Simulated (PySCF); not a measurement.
# C₂H₆GeN₂: core binding energies at several levels of theory

How much do the core binding energies of C₂H₆GeN₂ (`N#C[CH2][GeH2][NH2]`) depend on the level of theory, and what does each level cost?

Computed with PySCF 2.14.0, with density-fitted response routines of our own, on a single molecule in the gas phase. Atoms count from 0, in the outputs and in this text.

## (1) The starting structure

11 atoms, charge 0, multiplicity 1; geometry from: GFN2-xTB. The atoms were then displaced at random by about 0.01 Å, so the start is not that level's minimum.

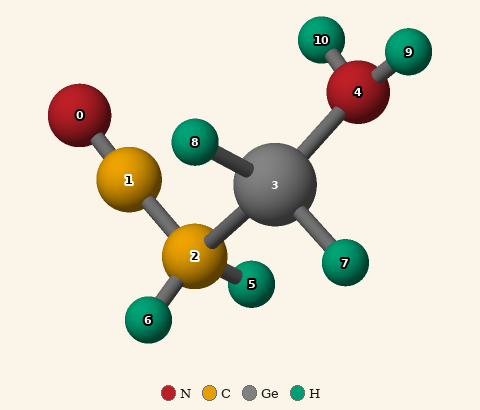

The starting geometry (nitrogen red, carbon amber, germanium grey, hydrogen teal), atoms numbered.

## (2) Optimising the geometry at PBE0-D3(BJ)/def2-SVP

Job settings and geometry (Å):

```
{"job": {"xc": "PBE0", "basis": "def2-SVP", "d3": "d3bj", "grid": 1, "shake": 0.01, "kind": "geom"}, "charge": 0, "multiplicity": 1}
N     -1.331850     2.437460     0.070340
C     -1.328890     1.343220    -0.192080
C     -1.254300    -0.049810    -0.486740
Ge     0.358030    -0.805840     0.502920
N      1.770180    -0.025170    -0.243340
H     -1.082550    -0.177780    -1.552490
H     -2.155180    -0.539050    -0.189000
H      0.477720    -2.272250     0.218980
H      0.143560    -0.596450     2.015940
H      2.681700    -0.329790     0.083080
H      1.759690     0.989620    -0.243270
```

The run is started by

```console
$ OMP_NUM_THREADS=1 python probes_run.py task.json out
```

This one command runs all jobs of the session in turn.

Log:

```text
step   0  E = -2265.43477698  max force = 0.091191
step   1  E = -2265.44155433  max force = 0.008657
step   2  E = -2265.44196845  max force = 0.002004
step   3  E = -2265.44201423  max force = 0.000801
step   4  E = -2265.44203487  max force = 0.000791
step   5  E = -2265.44205614  max force = 0.000913
step   6  E = -2265.44208043  max force = 0.000878
step   7  E = -2265.44209885  max force = 0.001138
step   8  E = -2265.44210921  max force = 0.000927
step   9  E = -2265.44211822  max force = 0.000435
optimisation converged
```

Run time: 50 s. Hardware: 1 thread of Arm Neoverse V2, shared host; peak memory 0.5 GiB.

The steps of the relaxation:

```csv
step,energy from step 0 (eV),largest force component (eV/Å)
0,0.0000,4.6892
1,-0.1844,0.4452
2,-0.1957,0.1030
3,-0.1969,0.0412
4,-0.1975,0.0407
5,-0.1981,0.0469
6,-0.1987,0.0451
7,-0.1992,0.0585
8,-0.1995,0.0477
9,-0.1998,0.0224
```

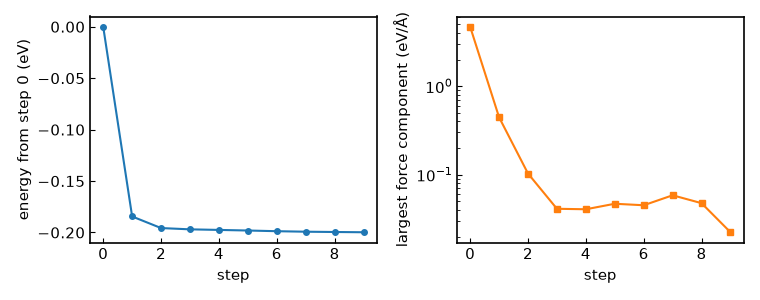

Energy and force, step by step.

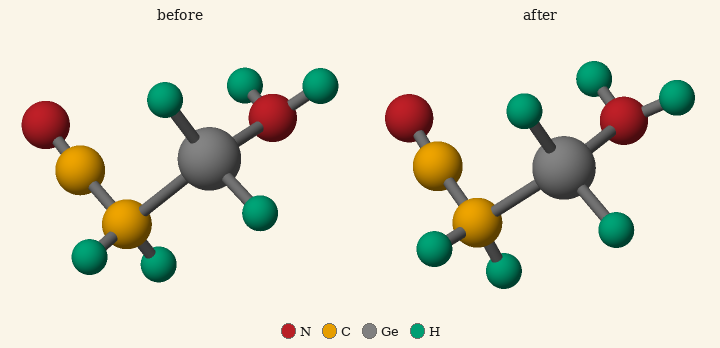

Before and after, at one scale.

Distances of close pairs at the start and the end, largest changes first:

```csv
bond,before (Å),after (Å),change (Å)
C2–Ge3,2.037,1.980,-0.057
Ge3–N4,1.778,1.827,+0.050
Ge3–H7,1.498,1.537,+0.039
N0–C1,1.125,1.159,+0.034
C2–H6,1.068,1.101,+0.033
C1–C2,1.426,1.445,+0.020
C2–H5,1.087,1.101,+0.014
Ge3–H8,1.542,1.546,+0.004
```

The end geometry stands in the next job.

| at the end point | value |
| --- | --- |
| point group (found at 0.08 Å tolerance) | C1 |
| rotational constants (GHz, main isotopes) | 6.234, 2.021, 1.672 |
| dipole moment (D) | 3.60 |

## (3) X-ray photoelectron lines: SCAN, X2C

Job settings and geometry (Å):

```
{"job": {"kind": "xps"}, "charge": 0, "multiplicity": 1}
N     -1.036774     2.138448    -0.046316
C     -1.151519     1.002706    -0.248276
C     -1.209030    -0.424596    -0.469011
Ge     0.369734    -1.284723     0.360673
N      1.795582    -0.381966    -0.340055
H     -1.192007    -0.636165    -1.548918
H     -2.136191    -0.840572    -0.046135
H      0.458281    -2.749892    -0.095680
H      0.190770    -1.201545     1.894186
H      2.707876    -0.789261    -0.156435
H      1.820518     0.607644    -0.104367
```

Method: delta-SCF UKS SCAN, pcX-2 on the ionised atom, pcseg-1 elsewhere, spin-free X2C.

Log:

```text
ground state, core basis on atom 0 (N), 144 functions
  cycle   1  E = -2283.17491613  |g| = 6.10e-01
  cycle   2  E = -2282.87542803  |g| = 1.26e+00
  cycle   3  E = -2283.23958550  |g| = 3.08e-01
  cycle   4  E = -2283.26024435  |g| = 8.08e-02
  cycle   5  E = -2283.26168955  |g| = 2.93e-02
  cycle   6  E = -2283.26187873  |g| = 7.54e-03
  cycle   7  E = -2283.26189177  |g| = 2.46e-03
  cycle   8  E = -2283.26189785  |g| = 7.99e-04
  cycle   9  E = -2283.26189734  |g| = 1.64e-04
  E(ground) = -2283.40113662 Eh
hole in N 1s of atom 0
  cycle   1  E = -2267.67994472  |g| = 1.84e+00
  cycle   2  E = -2264.68051238  |g| = 2.63e+00
  cycle   3  E = -2267.87558600  |g| = 9.60e-01
  cycle   4  E = -2268.24571948  |g| = 5.82e-01
  cycle   5  E = -2268.34764133  |g| = 2.98e-01
  cycle   6  E = -2268.38409601  |g| = 6.48e-02
  cycle   7  E = -2268.38676113  |g| = 1.72e-02
  cycle   8  E = -2268.38698655  |g| = 8.31e-03
  cycle   9  E = -2268.38706033  |g| = 5.00e-03
  cycle  10  E = -2268.38709546  |g| = 3.95e-03
  cycle  11  E = -2268.38710754  |g| = 1.77e-03
  cycle  12  E = -2268.38711044  |g| = 4.49e-04
  E(ion) = -2268.52624787 Eh   <S^2> = 0.8052   hole on atom = 1.000   binding energy = 404.766 eV
ground state, core basis on atom 1 (C), 144 functions
  cycle   1  E = -2283.25251206  |g| = 5.81e-02
  cycle   2  E = -2283.25217211  |g| = 4.32e-02
  cycle   3  E = -2283.25170269  |g| = 6.27e-02
  cycle   4  E = -2283.25257698  |g| = 7.17e-03
  cycle   5  E = -2283.25259068  |g| = 5.16e-04
  cycle   6  E = -2283.25259235  |g| = 2.75e-04
  E(ground) = -2283.39528236 Eh
hole in C 1s of atom 1
  cycle   1  E = -2271.96926422  |g| = 1.50e+00
  cycle   2  E = -2266.77389905  |g| = 2.76e+00
  cycle   3  E = -2270.59530018  |g| = 1.75e+00
  cycle   4  E = -2272.35806623  |g| = 5.86e-01
  cycle   5  E = -2272.35932869  |g| = 5.81e-01
  cycle   6  E = -2272.50332948  |g| = 1.39e-01
  cycle   7  E = -2272.51435919  |g| = 3.89e-02
  cycle   8  E = -2272.51523017  |g| = 1.18e-02
  cycle   9  E = -2272.51540212  |g| = 6.40e-03
  cycle  10  E = -2272.51547479  |g| = 4.32e-03
  cycle  11  E = -2272.51552585  |g| = 2.90e-03
  cycle  12  E = -2272.51554307  |g| = 1.23e-03
  cycle  13  E = -2272.51554656  |g| = 3.71e-04
  E(ion) = -2272.65641470 Eh   <S^2> = 0.8175   hole on atom = 1.000   binding energy = 292.219 eV
ground state, core basis on atom 2 (C), 144 functions
  cycle   1  E = -2283.24945270  |g| = 6.07e-02
  cycle   2  E = -2283.24872239  |g| = 6.20e-02
  cycle   3  E = -2283.24878074  |g| = 5.95e-02
  cycle   4  E = -2283.24957368  |g| = 1.04e-02
  cycle   5  E = -2283.24959635  |g| = 7.06e-04
  cycle   6  E = -2283.24959593  |g| = 2.31e-04
  E(ground) = -2283.39017847 Eh
hole in C 1s of atom 2
  cycle   1  E = -2271.95435942  |g| = 1.51e+00
  cycle   2  E = -2270.62292514  |g| = 2.20e+00
  cycle   3  E = -2272.13054676  |g| = 9.21e-01
  cycle   4  E = -2272.36812494  |g| = 5.87e-01
  cycle   5  E = -2272.52178107  |g| = 1.16e-01
  cycle   6  E = -2272.52588657  |g| = 6.23e-02
  cycle   7  E = -2272.52763891  |g| = 1.35e-02
  cycle   8  E = -2272.52773536  |g| = 4.67e-03
  cycle   9  E = -2272.52775756  |g| = 1.96e-03
  cycle  10  E = -2272.52776435  |g| = 1.11e-03
  cycle  11  E = -2272.52776978  |g| = 5.42e-04
  cycle  12  E = -2272.52776988  |g| = 2.90e-04
  E(ion) = -2272.66778411 Eh   <S^2> = 0.7695   hole on atom = 1.000   binding energy = 291.771 eV
ground state, core basis on atom 4 (N), 144 functions
  cycle   1  E = -2283.26346949  |g| = 7.37e-02
  cycle   2  E = -2283.26346410  |g| = 2.04e-02
  cycle   3  E = -2283.26334505  |g| = 3.05e-02
  cycle   4  E = -2283.26354273  |g| = 6.67e-03
  cycle   5  E = -2283.26355552  |g| = 3.07e-03
  cycle   6  E = -2283.26355658  |g| = 3.72e-04
  E(ground) = -2283.40246479 Eh
hole in N 1s of atom 4
  cycle   1  E = -2267.68072038  |g| = 1.86e+00
  cycle   2  E = -2267.06911943  |g| = 2.05e+00
  cycle   3  E = -2268.33760508  |g| = 3.75e-01
  cycle   4  E = -2268.34914530  |g| = 2.84e-01
  cycle   5  E = -2268.38063034  |g| = 1.18e-01
  cycle   6  E = -2268.38686007  |g| = 2.57e-02
  cycle   7  E = -2268.38721628  |g| = 6.48e-03
  cycle   8  E = -2268.38723719  |g| = 2.06e-03
  cycle   9  E = -2268.38723857  |g| = 8.73e-04
  cycle  10  E = -2268.38723903  |g| = 2.58e-04
  E(ion) = -2268.52550257 Eh   <S^2> = 0.7655   hole on atom = 1.000   binding energy = 404.823 eV
```

Run time: 23 s. Hardware: 1 thread of Arm Neoverse V2, shared host; peak memory 0.49 GiB.

Binding energies by hole, beside the orbital energy of the ground state; the difference holds orbital relaxation and, for a density functional, its self-interaction error:

```csv
hole,stands for,environment,ΔSCF (eV),−ε (eV),⟨S²⟩
N1s on N0,N0,nitrile nitrogen,404.77,385.8,0.805
C1s on C1,C1,nitrile carbon,292.22,274.7,0.818
C1s on C2,C2,"sp3 CH2 bonded to Ge, α to a nitrile",291.77,275.0,0.769
N1s on N4,N4,"nitrogen bonded to Ge, 2 H",404.82,385.9,0.766
```

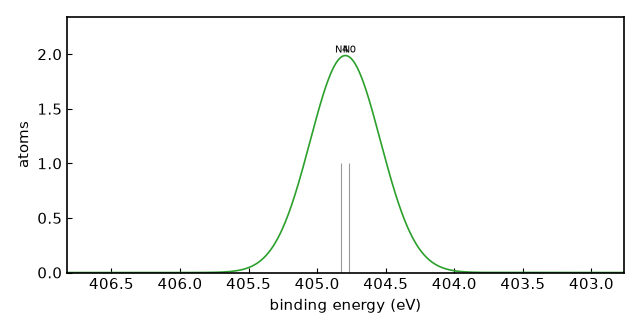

The N1s photoelectron lines, weighted by the number of atoms. Lines are broadened to a width of 0.60 eV (Gaussian).

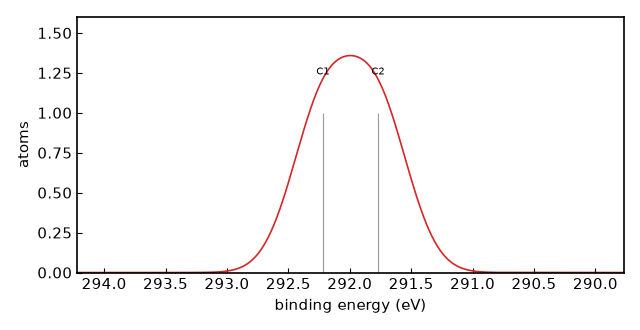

The C1s photoelectron lines, weighted by the number of atoms. Lines are broadened to a width of 0.60 eV (Gaussian).

## (4) Core-electron binding energies: B3LYP, X2C

Settings changed since step 3:

```diff
@@ -1,2 +1,2 @@
-{"job": {"kind": "xps"}, "charge": 0, "multiplicity": 1}
+{"job": {"kind": "xps", "xc": "B3LYP"}, "charge": 0, "multiplicity": 1}
 N     -1.036774     2.138448    -0.046316
```

With the program's defaults for keys left out, this is: delta-SCF UKS B3LYP, pcX-2 on the ionised atom, pcseg-1 elsewhere, spin-free X2C.

Log:

```text
ground state, core basis on atom 0 (N), 144 functions
  cycle   1  E = -2283.36087635  |g| = 5.98e-01
  cycle   2  E = -2283.09459859  |g| = 1.23e+00
  cycle   3  E = -2283.43678593  |g| = 1.96e-01
  cycle   4  E = -2283.44459823  |g| = 6.48e-02
  cycle   5  E = -2283.44546979  |g| = 1.97e-02
  cycle   6  E = -2283.44556228  |g| = 3.26e-03
  cycle   7  E = -2283.44556422  |g| = 9.07e-04
  cycle   8  E = -2283.44556376  |g| = 1.96e-04
  E(ground) = -2283.44968763 Eh
hole in N 1s of atom 0
  cycle   1  E = -2267.87029899  |g| = 1.85e+00
  cycle   2  E = -2265.20135509  |g| = 2.58e+00
  cycle   3  E = -2268.13703562  |g| = 9.02e-01
  cycle   4  E = -2268.47643861  |g| = 4.69e-01
  cycle   5  E = -2268.54848496  |g| = 2.10e-01
  cycle   6  E = -2268.56563456  |g| = 4.41e-02
  cycle   7  E = -2268.56672590  |g| = 1.25e-02
  cycle   8  E = -2268.56681897  |g| = 3.93e-03
  cycle   9  E = -2268.56683148  |g| = 2.07e-03
  cycle  10  E = -2268.56683724  |g| = 1.54e-03
  cycle  11  E = -2268.56683946  |g| = 4.93e-04
  E(ion) = -2268.57099583 Eh   <S^2> = 0.7734   hole on atom = 1.000   binding energy = 404.870 eV
ground state, core basis on atom 1 (C), 144 functions
  cycle   1  E = -2283.43829787  |g| = 5.41e-02
  cycle   2  E = -2283.43688178  |g| = 8.89e-02
  cycle   3  E = -2283.43842893  |g| = 2.52e-02
  cycle   4  E = -2283.43856519  |g| = 4.00e-03
  cycle   5  E = -2283.43856845  |g| = 2.80e-04
  E(ground) = -2283.44265307 Eh
hole in C 1s of atom 1
  cycle   1  E = -2272.15596752  |g| = 1.51e+00
  cycle   2  E = -2269.70720348  |g| = 2.31e+00
  cycle   3  E = -2272.31921245  |g| = 8.40e-01
  cycle   4  E = -2272.59258470  |g| = 4.95e-01
  cycle   5  E = -2272.66233389  |g| = 2.55e-01
  cycle   6  E = -2272.68546335  |g| = 1.11e-01
  cycle   7  E = -2272.69147850  |g| = 1.74e-02
  cycle   8  E = -2272.69166857  |g| = 5.53e-03
  cycle   9  E = -2272.69171391  |g| = 2.81e-03
  cycle  10  E = -2272.69174056  |g| = 1.67e-03
  cycle  11  E = -2272.69174836  |g| = 6.94e-04
  cycle  12  E = -2272.69174878  |g| = 1.87e-04
  E(ion) = -2272.69587868 Eh   <S^2> = 0.7802   hole on atom = 1.000   binding energy = 292.435 eV
ground state, core basis on atom 2 (C), 144 functions
  cycle   1  E = -2283.43397065  |g| = 4.28e-02
  cycle   2  E = -2283.43394636  |g| = 1.90e-02
  cycle   3  E = -2283.43398207  |g| = 1.46e-02
  cycle   4  E = -2283.43403299  |g| = 1.43e-03
  cycle   5  E = -2283.43403073  |g| = 5.01e-04
  cycle   6  E = -2283.43403219  |g| = 1.72e-04
  E(ground) = -2283.43806696 Eh
hole in C 1s of atom 2
  cycle   1  E = -2272.14476520  |g| = 1.52e+00
  cycle   2  E = -2271.28700999  |g| = 1.96e+00
  cycle   3  E = -2272.49614023  |g| = 7.01e-01
  cycle   4  E = -2272.60026819  |g| = 5.02e-01
  cycle   5  E = -2272.70882420  |g| = 6.16e-02
  cycle   6  E = -2272.71018441  |g| = 2.79e-02
  cycle   7  E = -2272.71051742  |g| = 7.15e-03
  cycle   8  E = -2272.71054270  |g| = 1.66e-03
  cycle   9  E = -2272.71054511  |g| = 4.88e-04
  E(ion) = -2272.71457085 Eh   <S^2> = 0.7597   hole on atom = 1.000   binding energy = 291.801 eV
ground state, core basis on atom 4 (N), 144 functions
  cycle   1  E = -2283.44778436  |g| = 5.48e-02
  cycle   2  E = -2283.44769525  |g| = 2.95e-02
  cycle   3  E = -2283.44770977  |g| = 2.87e-02
  cycle   4  E = -2283.44787338  |g| = 9.41e-03
  cycle   5  E = -2283.44789370  |g| = 1.58e-03
  cycle   6  E = -2283.44789360  |g| = 3.07e-04
  E(ground) = -2283.45199191 Eh
hole in N 1s of atom 4
  cycle   1  E = -2267.87615302  |g| = 1.87e+00
  cycle   2  E = -2267.39523627  |g| = 2.00e+00
  cycle   3  E = -2268.54510240  |g| = 2.91e-01
  cycle   4  E = -2268.56541527  |g| = 1.40e-01
  cycle   5  E = -2268.57184485  |g| = 6.90e-02
  cycle   6  E = -2268.57384915  |g| = 1.25e-02
  cycle   7  E = -2268.57392776  |g| = 2.95e-03
  cycle   8  E = -2268.57393334  |g| = 8.09e-04
  cycle   9  E = -2268.57393412  |g| = 3.58e-04
  E(ion) = -2268.57789234 Eh   <S^2> = 0.7590   hole on atom = 1.000   binding energy = 404.745 eV
```

Wall time 30 s (1 thread of Arm Neoverse V2, shared host); peak memory 0.57 GiB.

Binding energies by hole, beside the orbital energy of the ground state; the difference holds orbital relaxation and, for a density functional, its self-interaction error:

```csv
hole,stands for,environment,ΔSCF (eV),−ε (eV),⟨S²⟩
N1s on N0,N0,nitrile nitrogen,404.87,389.7,0.773
C1s on C1,C1,nitrile carbon,292.43,278.1,0.780
C1s on C2,C2,"sp3 CH2 bonded to Ge, α to a nitrile",291.80,278.3,0.760
N1s on N4,N4,"nitrogen bonded to Ge, 2 H",404.74,389.6,0.759
```

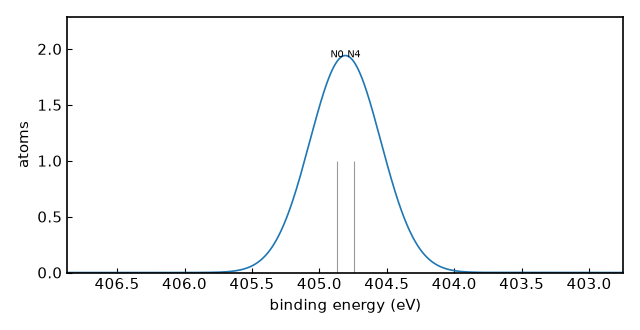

The N1s photoelectron lines, weighted by the number of atoms. Lines are broadened to a width of 0.60 eV (Gaussian).

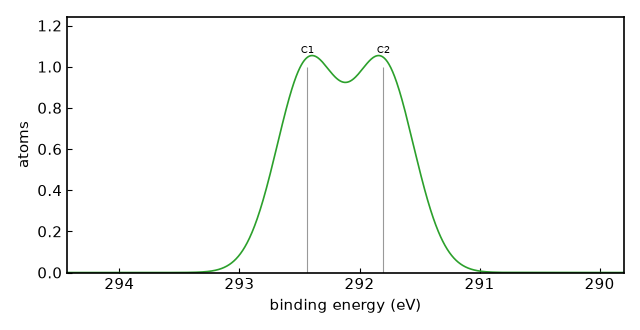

The C1s photoelectron lines, weighted by the number of atoms. Lines are broadened to a width of 0.60 eV (Gaussian).

## (5) Core-electron binding energies: PBE0, X2C

Settings changed since step 4:

```diff
@@ -1,2 +1,2 @@
-{"job": {"kind": "xps", "xc": "B3LYP"}, "charge": 0, "multiplicity": 1}
+{"job": {"kind": "xps", "xc": "PBE0"}, "charge": 0, "multiplicity": 1}
 N     -1.036774     2.138448    -0.046316
```

With the program's defaults for keys left out, this is: delta-SCF UKS PBE0, pcX-2 on the ionised atom, pcseg-1 elsewhere, spin-free X2C.

Log:

```text
ground state, core basis on atom 0 (N), 144 functions
  cycle   1  E = -2282.82908604  |g| = 5.42e-01
  cycle   2  E = -2282.63862328  |g| = 1.07e+00
  cycle   3  E = -2282.89465814  |g| = 1.55e-01
  cycle   4  E = -2282.89942166  |g| = 5.66e-02
  cycle   5  E = -2282.90010308  |g| = 1.40e-02
  cycle   6  E = -2282.90014838  |g| = 2.51e-03
  cycle   7  E = -2282.90015194  |g| = 6.86e-04
  cycle   8  E = -2282.90015124  |g| = 1.72e-04
  E(ground) = -2282.90351020 Eh
hole in N 1s of atom 0
  cycle   1  E = -2267.34226951  |g| = 1.85e+00
  cycle   2  E = -2264.92187114  |g| = 2.46e+00
  cycle   3  E = -2267.63852489  |g| = 8.73e-01
  cycle   4  E = -2267.97183536  |g| = 4.04e-01
  cycle   5  E = -2268.02608930  |g| = 1.87e-01
  cycle   6  E = -2268.03976921  |g| = 3.70e-02
  cycle   7  E = -2268.04053249  |g| = 1.23e-02
  cycle   8  E = -2268.04062863  |g| = 4.25e-03
  cycle   9  E = -2268.04064893  |g| = 2.55e-03
  cycle  10  E = -2268.04066048  |g| = 1.80e-03
  cycle  11  E = -2268.04066588  |g| = 4.83e-04
  E(ion) = -2268.04406426 Eh   <S^2> = 0.7814   hole on atom = 1.000   binding energy = 404.346 eV
ground state, core basis on atom 1 (C), 144 functions
  cycle   1  E = -2282.89298679  |g| = 6.92e-02
  cycle   2  E = -2282.89155408  |g| = 9.04e-02
  cycle   3  E = -2282.89299557  |g| = 3.77e-02
  cycle   4  E = -2282.89330408  |g| = 2.48e-03
  cycle   5  E = -2282.89330554  |g| = 2.15e-04
  E(ground) = -2282.89664152 Eh
hole in C 1s of atom 1
  cycle   1  E = -2271.63150894  |g| = 1.51e+00
  cycle   2  E = -2269.41537878  |g| = 2.19e+00
  cycle   3  E = -2271.81661839  |g| = 8.14e-01
  cycle   4  E = -2272.09201517  |g| = 4.23e-01
  cycle   5  E = -2272.14320065  |g| = 2.26e-01
  cycle   6  E = -2272.16220516  |g| = 9.66e-02
  cycle   7  E = -2272.16670074  |g| = 1.60e-02
  cycle   8  E = -2272.16689846  |g| = 6.12e-03
  cycle   9  E = -2272.16697060  |g| = 3.61e-03
  cycle  10  E = -2272.16702749  |g| = 1.84e-03
  cycle  11  E = -2272.16703848  |g| = 7.50e-04
  cycle  12  E = -2272.16703919  |g| = 2.02e-04
  E(ion) = -2272.17041855 Eh   <S^2> = 0.7963   hole on atom = 1.000   binding energy = 291.875 eV
ground state, core basis on atom 2 (C), 144 functions
  cycle   1  E = -2282.88912062  |g| = 5.88e-02
  cycle   2  E = -2282.88911049  |g| = 1.77e-02
  cycle   3  E = -2282.88910936  |g| = 1.80e-02
  cycle   4  E = -2282.88917653  |g| = 5.30e-03
  cycle   5  E = -2282.88918355  |g| = 4.19e-04
  E(ground) = -2282.89245669 Eh
hole in C 1s of atom 2
  cycle   1  E = -2271.61874913  |g| = 1.52e+00
  cycle   2  E = -2270.96404444  |g| = 1.81e+00
  cycle   3  E = -2272.00527495  |g| = 6.40e-01
  cycle   4  E = -2272.09854292  |g| = 4.43e-01
  cycle   5  E = -2272.18275759  |g| = 5.03e-02
  cycle   6  E = -2272.18372116  |g| = 2.03e-02
  cycle   7  E = -2272.18389997  |g| = 5.67e-03
  cycle   8  E = -2272.18391690  |g| = 1.60e-03
  cycle   9  E = -2272.18392014  |g| = 5.49e-04
  cycle  10  E = -2272.18392004  |g| = 2.31e-04
  E(ion) = -2272.18719408 Eh   <S^2> = 0.7629   hole on atom = 1.000   binding energy = 291.305 eV
ground state, core basis on atom 4 (N), 144 functions
  cycle   1  E = -2282.90230137  |g| = 7.48e-02
  cycle   2  E = -2282.90222697  |g| = 3.09e-02
  cycle   3  E = -2282.90218831  |g| = 3.40e-02
  cycle   4  E = -2282.90242934  |g| = 1.04e-02
  cycle   5  E = -2282.90245143  |g| = 1.40e-03
  cycle   6  E = -2282.90245402  |g| = 2.70e-04
  E(ground) = -2282.90577913 Eh
hole in N 1s of atom 4
  cycle   1  E = -2267.34647674  |g| = 1.87e+00
  cycle   2  E = -2267.00711508  |g| = 1.87e+00
  cycle   3  E = -2268.02140275  |g| = 2.69e-01
  cycle   4  E = -2268.04117005  |g| = 1.06e-01
  cycle   5  E = -2268.04461392  |g| = 5.81e-02
  cycle   6  E = -2268.04603966  |g| = 9.76e-03
  cycle   7  E = -2268.04608930  |g| = 2.75e-03
  cycle   8  E = -2268.04609532  |g| = 8.15e-04
  cycle   9  E = -2268.04609593  |g| = 3.01e-04
  E(ion) = -2268.04930917 Eh   <S^2> = 0.7610   hole on atom = 1.000   binding energy = 404.265 eV
```

Wall time 30 s (1 thread of Arm Neoverse V2, shared host); peak memory 0.56 GiB.

Binding energies by hole, beside the orbital energy of the ground state; the difference holds orbital relaxation and, for a density functional, its self-interaction error:

| hole | stands for | environment | ΔSCF (eV) | −ε (eV) | ⟨S²⟩ |
| --- | --- | --- | --- | --- | --- |
| N1s on N0 | N0 | nitrile nitrogen | 404.35 | 391.5 | 0.781 |
| C1s on C1 | C1 | nitrile carbon | 291.88 | 279.5 | 0.796 |
| C1s on C2 | C2 | sp3 CH2 bonded to Ge, α to a nitrile | 291.31 | 279.7 | 0.763 |
| N1s on N4 | N4 | nitrogen bonded to Ge, 2 H | 404.27 | 391.4 | 0.761 |

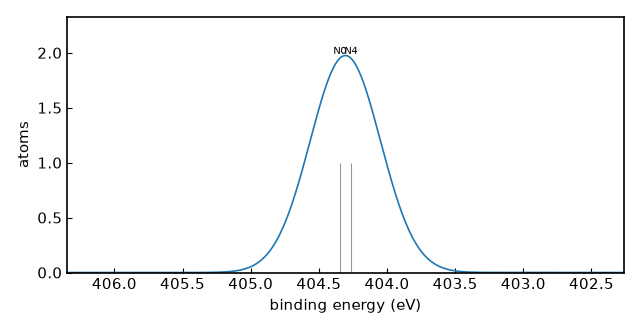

The N1s photoelectron lines, weighted by the number of atoms. Lines are broadened to a width of 0.60 eV (Gaussian).

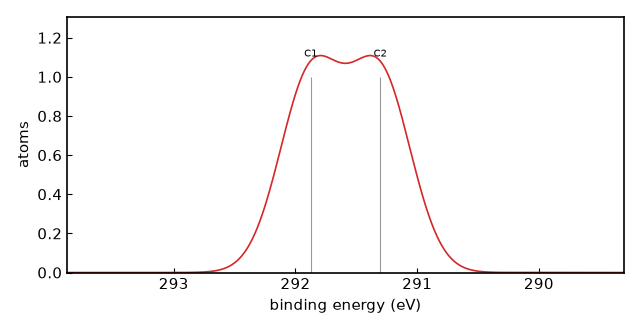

The C1s photoelectron lines, weighted by the number of atoms. Lines are broadened to a width of 0.60 eV (Gaussian).

(Part 1 of 3 ends here.)
